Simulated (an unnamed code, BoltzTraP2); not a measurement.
# Strain and the band edges of KCuBr2 (invented, alpha-NaFeO2 type)

Wanted: volume and shear deformation potentials of KCuBr2 (invented, alpha-NaFeO2 type), with elastic constants from the same runs. The cell was relaxed beforehand at this level; its volume lies 11.0 % under that of the starting entry.

Method: DFT PBEsol, scalar-relativistic, plane waves, PAW, in the unnamed code.

### 1. The starting structure

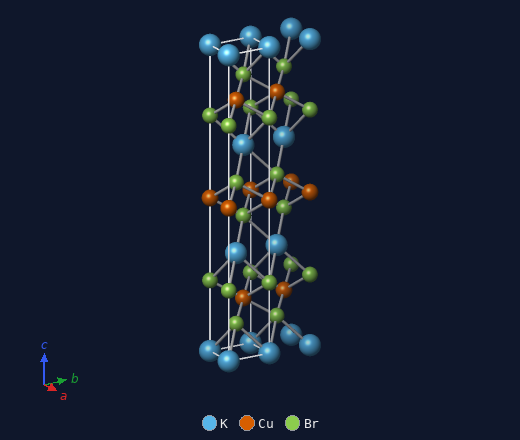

Start, viewed slightly off an axis; potassium blue, copper orange, bromine green. 1×2×1 cells are drawn. This picture shows the conventional cell, with its axes. Bonds to atoms that aren't drawn are left out. Some periodic images of atoms are drawn too.

### 2. Tighter thresholds

The runs that follow take small differences, which need a base closer to rest than an ordinary relaxation gives.

Contents of input.yaml:

```yaml
crystal:
  lattice:
    - [2.0333069674, 1.1739304903, 6.9519844629]
    - [-2.0333069674, 1.1739304903, 6.9519844629]
    - [0.0, -2.3478604846, 6.9519845466]
  atoms:
    - { symbol: K, position: [1.0, 0.0, 0.0] }
    - { symbol: Cu, position: [0.5, 0.5, 0.5] }
    - { symbol: Br, position: [0.2306034846, 0.2306034846, 0.2306034846] }
    - { symbol: Br, position: [0.7693965154, 0.7693965154, 0.7693965154] }
kpoints:
  mp_grid: { grid: [9, 9, 9] }
hamiltonian:
  xc: pbesol
scf:
  occupations: { method: fixed }
output:
  forces: true
  stress: true
  eigenvalues: true
relax:
  adjacent_minimum: "off"
  f_tol: 0.001
  max_steps: 60
  cell: { stress_tol: 0.01 }
```

Launch:

```
$ dft run input.yaml --threads 2 --pin off --max-ram 5120MiB --backend cpu --events-out ev --progress --plain --runs-dir out
```

Numbers of over 12 decimals in the logs are rounded to 6 here.

Output:

```text
[...]
cell:  # Å, volume = 99.5719 Å³
    - [2.033095, 1.173808, 6.953937]
    - [-2.033095, 1.173808, 6.953937]
    - [0, -2.347616, 6.953937]
  atoms:
    - { symbol: K, position: [1.0, 0.0, 0.0] }
    - { symbol: Cu, position: [0.500000, 0.500000, 0.500000] }
    - { symbol: Br, position: [0.230582, 0.230582, 0.230582] }
    - { symbol: Br, position: [0.769418, 0.769418, 0.769418] }
[key lines of the parts left out:]
SCF converged after 7 iterations
Free energy (F): -13581.038891 eV
Fermi energy:    6.276430 eV
P = ⅓ Tr σ = 0.0013 GPa (0.013 kbar)
```

Wall time 9.5 s (2 threads of Intel Xeon 6975P-C (Granite Rapids), shared host); peak memory 0.57 GiB.

Little changed from the start: no atom moved by 0.005 Å and no cell edge by 0.1 %.

This step gave:

| Property | Result |
| --- | --- |
| free energy | -13581.0389 eV |
| pressure | 0.001264 GPa |
| energy per atom | -3395.2597 eV |
| volume per atom | 24.89 Å³ |
| VBM k | 0.4444, 0.4444, 0.4444 |
| CBM k | 0, 0, 0 |
| gap on the ground-state mesh | 1.208 eV |
| direct gap on the ground-state mesh | 1.279 eV |

### 3. Effective masses

Central differences along 13 directions give the curvature at each extremum. Two step lengths are used, which the caption names.

Contents of input.yaml:

```yaml
crystal:
  lattice:
    - [2.0330952393, 1.1738082491, 6.9539372719]
    - [-2.0330952393, 1.1738082491, 6.9539372719]
    - [0.0, -2.3476160021, 6.9539373556]
  atoms:
    - { symbol: K, position: [1.0, 0.0, 0.0] }
    - { symbol: Cu, position: [0.5, 0.5, 0.5] }
    - { symbol: Br, position: [0.230581857, 0.230581857, 0.230581857] }
    - { symbol: Br, position: [0.769418143, 0.769418143, 0.769418143] }
kpoints:
  mp_grid: { grid: [9, 9, 9] }
hamiltonian:
  xc: pbesol
scf:
  occupations: { method: gaussian, width: 0.01 }
  n_extra_bands: 10
output:
  eigenvalues: true
  eigenstates:
    kpoints:
      - [0.0, 0.0, 0.0]
      - [0.002588617, -0.002588617, 0.0]
      - [0.001494539, 0.001494539, -0.002989078]
      - [0.008854028, 0.008854028, 0.008854028]
      - [0.002887228, -0.00077363, -0.002113597]
      - [0.00077363, -0.002887228, 0.002113597]
      - [0.008091172, 0.004430314, 0.006260743]
      - [-0.004430314, -0.008091172, -0.006260743]
      [... 151 more points cut here ...]
checkpoint:
  read: start.run
  write: ck
  compress: false
  write_wavefunctions: false
  write_every: 100000
```

Output:

```text
Warning: checkpoint.read: basis.xc_grid differs: saved 2, current 1 (points along each axis for each point of the dense box; where the key is left out runs that use forces, runs that use the stress, dielectric runs by a finite field, finite-displacement phonons, runs of phonons.displacement_patterns under a GGA or a meta-GGA, phonons by method: dfpt, dielectric runs by the response, runs on support functions, runs on [...]
[...]
--- Band table (eV; the first three rows and the last of 85) ---
  k-point 0: bands = [... 17 lower, 5.2675, 5.4085, 6.2050, 6.2050, 7.4842, 9.7733, 10.7071, 12.2698, ... 6 higher]
  k-point 1: bands = [... 17 lower, 5.3287, 5.4604, 6.0913, 6.1806, 7.9861, 10.1123, 10.7616, 11.7806, ... 6 higher]
  k-point 2: bands = [... 17 lower, 5.4109, 5.5011, 5.9186, 6.1540, 8.9178, 10.3364, 10.5808, 11.9530, ... 6 higher]
  k-point 84: bands = [... 17 lower, 5.3263, 5.4741, 6.0863, 6.2250, 8.9463, 9.8812, 10.0961, 11.9423, ... 6 higher]
[key lines of the parts left out:]
SCF converged after 3 iterations
Free energy (F): -13581.038942 eV
Fermi energy:    6.880398 eV
```

It took 6.4 s on 2 threads; peak memory 0.56 GiB.

Numbers from this step:

```
gap                             : 1.206 eV
least direct gap at the extrema : 1.279 eV
```

Principal masses from central differences at 0.008 and 0.03 1/Å; none where several bands meet, where no mass tensor could be fitted or where the gap at the point is too small for a parabola. Band extrema:

```
      band  point    k1    k2    k3  valleys in the zone  degeneracy  E - E_VBM (eV)  direct gap there (eV)  m1 (m_e)  m2 (m_e)  m3 (m_e)  DOS mass of one valley (m_e)  conductivity mass (m_e)  non-parabolicity (1/eV)
conduction      Γ     0     0     0                    1           1           1.206                  1.279      0.27      0.27     0.296                         0.279                    0.278                        -
   valence      T  -0.5  -0.5  -0.5                    1           2               0                  2.474         -         -         -                             -                        -                        -
   valence      L     0     0  -0.5                    3           1         -0.0698                  3.177     0.909      4.15        15                          3.84                     2.13                        -
```

The refined gap is 1.206 eV, within a few meV of the value on the ground-state mesh.

### 4. Strained cell: uniform, +0.5 %

Uniform scaling of the cell gives the volume potentials and the stiffness against it.

The cell differs from the one that the last finished run ended in (a 7.340 → 7.376 Å, b 7.340 → 7.376 Å, c 7.340 → 7.376 Å).

Contents of input.yaml:

```yaml
crystal:
  lattice:
    - [2.0432607155, 1.1796772903, 6.9887069583]
    - [-2.0432607155, 1.1796772903, 6.9887069583]
    - [0.0, -2.3593540821, 6.9887070424]
  atoms:
    - { symbol: K, position: [1.0, 0.0, 0.0] }
    - { symbol: Cu, position: [0.5, 0.5, 0.5] }
    - { symbol: Br, position: [0.230581857, 0.230581857, 0.230581857] }
    - { symbol: Br, position: [0.769418143, 0.769418143, 0.769418143] }
kpoints:
  mp_grid: { grid: [6, 6, 6] }
hamiltonian:
  xc: pbesol
scf:
  occupations: { method: gaussian, width: 0.01 }
  n_extra_bands: 8
output:
  forces: true
  stress: true
  eigenvalues: true
  eigenstates: { kpoints: [[0.0, 0.0, 0.0], [0.5, 0.5, 0.5]] }
  write_potential: true
  volumetric_format: npy
relax:
  adjacent_minimum: "off"
  f_tol: 0.002
  max_steps: 30
```

Output:

```text
[...]
--- Relaxed structure (3 steps of the walk, 3 accepted, 0 SCFs on fresh bases) ---
  F+E_penalty+E_count = -13581.03620153 eV   max|allowed force component| = 4.074e-5 eV/Å
  atoms:
    - { symbol: K, position: [1.0, 0.0, 0.0] }
    - { symbol: Cu, position: [0.5, 0.5, 0.500000] }
    - { symbol: Br, position: [0.230399, 0.230399, 0.230399] }
    - { symbol: Br, position: [0.769601, 0.769601, 0.769601] }
[key lines of the parts left out:]
SCF converged after 5 iterations
Free energy (F): -13581.036202 eV
Fermi energy:    6.697468 eV
P = ⅓ Tr σ = -0.4797 GPa (-4.797 kbar)
```

It took 4.8 s on 2 threads; peak memory 0.49 GiB; 8.9 s of CPU time.

Hardly anything moved in the relaxation; the energy changed by under 0.2 meV an atom.

From the run's Fermi level; bands 1 to 21 are filled. Levels at the listed points:

```
 k1   k2   k3  band 19 (eV)  band 20 (eV)  band 21 (eV)  band 22 (eV)  band 23 (eV)  band 24 (eV)
  0    0    0        -1.429       -0.6504       -0.6504        0.5814         2.913         3.818
0.5  0.5  0.5        -1.431       -0.5815       -0.5815          1.83         2.681          3.05
```

The pressure is -0.48 GPa.

### 5. Strained cell: uniform, -0.5 %

The same strain reversed: the difference of the two runs gives the linear term.

The cell differs from the one that the last finished run ended in (a 7.376 → 7.303 Å, b 7.376 → 7.303 Å, c 7.376 → 7.303 Å).

Changes to input.yaml since step 4:

```diff
@@ -2,5 +2,5 @@
   lattice:
-    - [2.0432607155, 1.1796772903, 6.9887069583]
-    - [-2.0432607155, 1.1796772903, 6.9887069583]
-    - [0.0, -2.3593540821, 6.9887070424]
+    - [2.0229297632, 1.1679392078, 6.9191675856]
+    - [-2.0229297632, 1.1679392078, 6.9191675856]
+    - [0.0, -2.3358779221, 6.9191676689]
   atoms:
```

Output:

```text
[...]
Crystal: 4 atoms, lattice volume = 98.086 Å³
Basis set: ecut = 420 eV, 1931 PW (Γ), FFT grids on a1−a2, a2, −a2+a3, exchange–correlation on 60×100×60 points (8 copies of the dense FFT grid, shifted against one another)
Bands: 29, of which v1, the nominal top of the filled ones, is band 21 counted from 1 (20 counted from 0)
Symmetry: 12 space group operations
[...]
--- Relaxed structure (3 steps of the walk, 3 accepted, 0 SCFs on fresh bases) ---
  F+E_penalty+E_count = -13581.03604392 eV   max|allowed force component| = 1.024e-5 eV/Å
  atoms:
    - { symbol: K, position: [1.0, -5.551115123125783e-17, 5.551115123125783e-17] }
    - { symbol: Cu, position: [0.5, 0.5, 0.500000] }
    - { symbol: Br, position: [0.230773, 0.230773, 0.230773] }
    - { symbol: Br, position: [0.769227, 0.769227, 0.769227] }
[key lines of the parts left out:]
SCF converged after 5 iterations
Free energy (F): -13581.036044 eV
Fermi energy:    7.070100 eV
P = ⅓ Tr σ = 0.5281 GPa (5.281 kbar)
```

Wall time 5.3 s (2 threads); peak memory 0.48 GiB.

No atom moved by 0.005 Å in the relaxation.

From the run's Fermi level; bands 1 to 21 are filled. Levels at the listed points:

```
 k1   k2   k3  band 19 (eV)  band 20 (eV)  band 21 (eV)  band 22 (eV)  band 23 (eV)  band 24 (eV)
  0    0    0        -1.519       -0.7035       -0.7035        0.6248          2.87         3.831
0.5  0.5  0.5         -1.52       -0.6248       -0.6248         1.913         2.666         3.054
```

The pressure is 0.53 GPa.

### 6. Strained cell: along x, +0.5 %

A stretch along x gives the potentials and stresses for that axis.

Changes to input.yaml since step 5:

```diff
@@ -2,5 +2,5 @@
   lattice:
-    - [2.0229297632, 1.1679392078, 6.9191675856]
-    - [-2.0229297632, 1.1679392078, 6.9191675856]
-    - [0.0, -2.3358779221, 6.9191676689]
+    - [2.0432607155, 1.1738082491, 6.9539372719]
+    - [-2.0432607155, 1.1738082491, 6.9539372719]
+    - [0.0, -2.3476160021, 6.9539373556]
   atoms:
```

Output:

```text
[...]
Crystal: 4 atoms, lattice volume = 100.070 Å³
Basis set: ecut = 420 eV, 1963 PW (Γ), FFT grids on a1−a2, a2, −a2+a3, exchange–correlation on 60×100×60 points (8 copies of the dense FFT grid, shifted against one another)
Bands: 29, of which v1, the nominal top of the filled ones, is band 21 counted from 1 (20 counted from 0)
Symmetry: 4 space group operations
[...]
--- Relaxed structure (3 steps of the walk, 3 accepted, 0 SCFs on fresh bases) ---
  F+E_penalty+E_count = -13581.03831009 eV   max|allowed force component| = 1.088e-3 eV/Å
  atoms:
    - { symbol: K, position: [1.0, 0.0, 5.551115123125783e-17] }
    - { symbol: Cu, position: [0.500000, 0.500000, 0.5] }
    - { symbol: Br, position: [0.232253, 0.232253, 0.227062] }
    - { symbol: Br, position: [0.767747, 0.767747, 0.772938] }
[key lines of the parts left out:]
SCF converged after 6 iterations
Free energy (F): -13581.038310 eV
Fermi energy:    6.822606 eV
P = ⅓ Tr σ = -0.1553 GPa (-1.553 kbar)
```

Elapsed: 9.1 s, on 2 threads; peak memory 0.55 GiB.

Relaxation path:

```
step  energy less that of the first step (eV)  largest force component (eV/Å)
   1                                   0.0000                          0.0143
   2                                  -0.0001                          0.0105
   3                                  -0.0002                          0.0011
```

The run keeps the 4 symmetry operations that it works with, so distortions that break them were not tested.

The atoms that moved most (Å):

```
atom     dx      dy      dz  length
 Br4  0.000  -0.012   0.001   0.012
 Br3  0.000   0.012  -0.001   0.012
```

Final coordinates:

```cif
data_structure
_symmetry_space_group_name_H-M 'P 1'
_symmetry_Int_Tables_number 1
_cell_length_a 7.3423
_cell_length_b 7.3423
_cell_length_c 7.3395
_cell_angle_alpha 32.198
_cell_angle_beta 32.198
_cell_angle_gamma 32.316
_cell_volume 100.07
loop_
_atom_site_label
_atom_site_type_symbol
_atom_site_fract_x
_atom_site_fract_y
_atom_site_fract_z
_atom_site_occupancy
K1 K 0.00000 0.00000 0.00000 1
Cu2 Cu 0.50000 0.50000 0.50000 1
Br3 Br 0.23225 0.23225 0.22706 1
Br4 Br 0.76775 0.76775 0.77294 1
```

From the run's Fermi level; bands 1 to 21 are filled. Levels at the listed points:

```
 k1   k2   k3  band 19 (eV)  band 20 (eV)  band 21 (eV)  band 22 (eV)  band 23 (eV)  band 24 (eV)
  0    0    0        -1.465       -0.6873       -0.6638         0.591         2.889         3.832
0.5  0.5  0.5        -1.467       -0.6151        -0.591         1.848         2.673         3.056
```

First to last step the energy falls by 0.000 eV; the largest move, 0.012 Å, is that of Br4 and 1 other atom alike.

### 7. Strained cell: along x, -0.5 %

The same strain reversed: the difference of the two runs gives the linear term.

The cell differs from the one that the last finished run ended in (γ 32.3 → 32.0°; other edges change by under 0.2 %).

Changes to input.yaml since step 6:

```diff
@@ -2,4 +2,4 @@
   lattice:
-    - [2.0432607155, 1.1738082491, 6.9539372719]
-    - [-2.0432607155, 1.1738082491, 6.9539372719]
+    - [2.0229297632, 1.1738082491, 6.9539372719]
+    - [-2.0229297632, 1.1738082491, 6.9539372719]
     - [0.0, -2.3476160021, 6.9539373556]
```

Output:

```text
[...]
Crystal: 4 atoms, lattice volume = 99.074 Å³
Basis set: ecut = 420 eV, 1947 PW (Γ), FFT grids on a1−a2, a2, −a2+a3, exchange–correlation on 60×100×60 points (8 copies of the dense FFT grid, shifted against one another)
Bands: 29, of which v1, the nominal top of the filled ones, is band 21 counted from 1 (20 counted from 0)
Symmetry: 4 space group operations
[...]
--- Relaxed structure (5 steps of the walk, 4 accepted, 0 SCFs on fresh bases) ---
  F+E_penalty+E_count = -13581.03826735 eV   max|allowed force component| = 2.915e-4 eV/Å
  atoms:
    - { symbol: K, position: [1.0, 0.0, 0.0] }
    - { symbol: Cu, position: [0.500000, 0.500000, 0.5] }
    - { symbol: Br, position: [0.229082, 0.229082, 0.233786] }
    - { symbol: Br, position: [0.770918, 0.770918, 0.766214] }
[key lines of the parts left out:]
SCF converged after 5 iterations
Free energy (F): -13581.038267 eV
Fermi energy:    6.953491 eV
P = ⅓ Tr σ = 0.1739 GPa (1.739 kbar)
```

Elapsed: 16 s, on 2 threads; peak memory 0.53 GiB.

The steps of the relaxation:

```
step  energy less that of the first step (eV)  largest force component (eV/Å)
   1                                   0.0000                          0.0140
   2                                  -0.0001                          0.0100
   3                                  -0.0002                          0.0026
   4                                  -0.0002                          0.0054
   5                                  -0.0002                          0.0003
```

Relaxation step 4 was tried and not accepted.

Forces are held to the 4 operations that the run works with; a distortion that breaks them can't arise in this run.

The atoms that moved most (Å):

```
atom     dx      dy      dz  length
 Br3  0.000  -0.011   0.001   0.011
 Br4  0.000   0.011  -0.001   0.011
```

Final coordinates:

```xyz
4
Lattice="2.0229 1.1738 6.9539 -2.0229 1.1738 6.9539 0.0000 -2.3476 6.9539" Properties=species:S:1:pos:R:3 pbc="T T T"
K     2.0229    1.1738    6.9539
Cu    0.0000    0.0000   10.4309
Br    0.0000   -0.0110    4.8118
Br    0.0000    0.0110   16.0500
```

From the run's Fermi level; bands 1 to 21 are filled. Levels at the listed points:

```
 k1   k2   k3  band 19 (eV)  band 20 (eV)  band 21 (eV)  band 22 (eV)  band 23 (eV)  band 24 (eV)
  0    0    0        -1.494       -0.7014       -0.6783        0.6031         2.882         3.807
0.5  0.5  0.5        -1.495       -0.6266       -0.6031         1.883         2.669         3.029
```

### 8. Strained cell: along z, +0.5 %

A stretch along z gives the potentials and stresses for that axis.

The cell differs from the one that the last finished run ended in (a 7.337 → 7.372 Å, b 7.337 → 7.372 Å, c 7.340 → 7.372 Å).

Changes to input.yaml since step 7:

```diff
@@ -2,5 +2,5 @@
   lattice:
-    - [2.0229297632, 1.1738082491, 6.9539372719]
-    - [-2.0229297632, 1.1738082491, 6.9539372719]
-    - [0.0, -2.3476160021, 6.9539373556]
+    - [2.0330952393, 1.1738082491, 6.9887069583]
+    - [-2.0330952393, 1.1738082491, 6.9887069583]
+    - [0.0, -2.3476160021, 6.9887070424]
   atoms:
```

Output:

```text
[...]
Crystal: 4 atoms, lattice volume = 100.070 Å³
Basis set: ecut = 420 eV, 1967 PW (Γ), FFT grids on a1−a2, a2, −a2+a3, exchange–correlation on 60×100×60 points (8 copies of the dense FFT grid, shifted against one another)
Bands: 29, of which v1, the nominal top of the filled ones, is band 21 counted from 1 (20 counted from 0)
Symmetry: 12 space group operations
[...]
--- Relaxed structure (3 steps of the walk, 3 accepted, 0 SCFs on fresh bases) ---
  F+E_penalty+E_count = -13581.03808589 eV   max|allowed force component| = 2.029e-5 eV/Å
  atoms:
    - { symbol: K, position: [1.0, -5.551115123125783e-17, -5.551115123125783e-17] }
    - { symbol: Cu, position: [0.5, 0.5, 0.5] }
    - { symbol: Br, position: [0.230515, 0.230515, 0.230515] }
    - { symbol: Br, position: [0.769485, 0.769485, 0.769485] }
[key lines of the parts left out:]
SCF converged after 4 iterations
Free energy (F): -13581.038086 eV
Fermi energy:    6.826825 eV
P = ⅓ Tr σ = -0.1663 GPa (-1.663 kbar)
```

Wall time 4.7 s (2 threads); peak memory 0.48 GiB.

From the run's Fermi level; bands 1 to 21 are filled. Levels at the listed points:

```
 k1   k2   k3  band 19 (eV)  band 20 (eV)  band 21 (eV)  band 22 (eV)  band 23 (eV)  band 24 (eV)
  0    0    0        -1.457       -0.6642       -0.6642        0.5929         2.905         3.794
0.5  0.5  0.5        -1.458       -0.5929       -0.5929         1.865         2.679         3.019
```

[end of part 1 of 2]

[Launcher and loader lines and one remark on files are left out of these logs.]

[Logs are printed without paths, hosts, clocks, repeated set-up lines and the standing remarks that a program may print on its own settings, such as how far it seeks lower states.]

[Hosts, paths, dates, database ids (printed as entryN), source tags and the programs' standing remarks are cut or masked in the printed files.]
